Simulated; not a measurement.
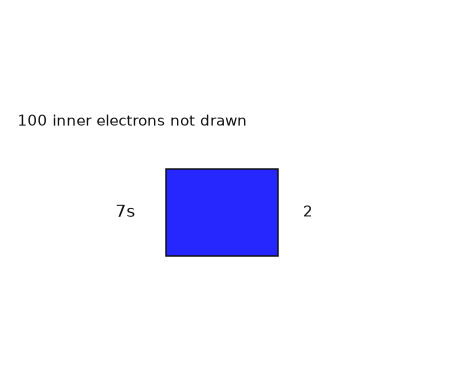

**Figure 1.** The outer shells as the input fills them: a box for each of the 2l + 1 orbitals, shaded by the share of the shell that is filled, with the electron count at the right.

Rf²⁺: atomic calculation

Rf²⁺, configuration [Rn] 5f14 7s2. Level asked for: scalar-relativistic Kohn-Sham, BLYP, spin-unpolarised, spherical densities, finite nucleus (a radial solver).

The input:
```
Z 104
configuration [Rn] 5f14 7s2
relativity scalar-relativistic
functional b88,lyp
spin unpolarised
nucleus finite rms 5.9532 fm
c 137.035999084
history 1
mixing 1
max_iterations 99
```

Energies in input and log are in hartree, lengths in bohr (the nuclear radius in fm).

The run was one of a batch that the task file lists, launched with:
```bash
python <driver script> task.json out
```

Log:
```
1s      1   2.0000       -5860.08968635
2s      1   2.0000       -1202.46475032
2p      1   6.0000        -961.18084918
3s      1   2.0000        -356.46632853
3p      1   6.0000        -290.66461291
3d      1  10.0000        -245.42481631
4s      1   2.0000        -129.14595905
4p      1   6.0000        -106.47323163
4d      1  10.0000         -88.64172409
4f      1  14.0000         -72.54128502
5s      1   2.0000         -55.57913875
5p      1   6.0000         -46.82682497
5d      1  10.0000         -39.25639304
5f      1  14.0000         -32.11819469
6s      1   2.0000         -27.78804229
6p      1   6.0000         -23.77927195
7s      1   2.0000         -14.96114084
Etot -38201.1810424365
Ekin 50835.74549159856
Encl -104759.87807849723
Eh 16375.475481364476
Exc -652.5239369023026
err 73.79863331024137
it 99
```

Outcome:

| quantity | value |
| --- | --- |
| outcome | not converged |
| total energy | −38201.1810 hartree |
| kinetic energy | 50835.7455 hartree |
| electron–nucleus energy | −104759.8781 hartree |
| Hartree energy | 16375.4755 hartree |
| exchange–correlation energy | −652.523937 hartree |
| SCF iterations | 99 |
| hardware | 1 thread of Intel Xeon, 108 GiB of memory available, shared host |
| wall time | 2.8 s |

Diagnosis:

A numerical setting was moved from its usual value: mixing history nhist = 1, mixing factor beta = 1. The run did not meet its convergence test in 99 iterations, so its last values are not results.
